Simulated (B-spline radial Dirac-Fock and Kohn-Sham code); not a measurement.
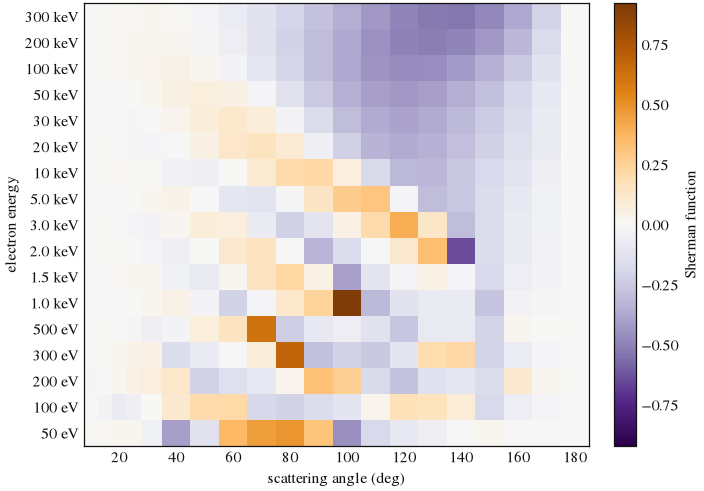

A map of the Sherman function for elastic electron scattering over angle and energy (one row an energy, not to scale). It refers to atomic Ra. Computed with a radial B-spline solver: Dirac partial waves in the static Dirac–Fock field with Furness–McCarthy exchange, no polarisation or absorption.

Where on the map is the spin polarisation largest?

Answer. The largest polarisation on this grid is S = 0.92 at 1.00 keV and 100°. At the highest energy, 300 keV, the extreme is −0.53 near 140°. The model is rough under about 200 eV.
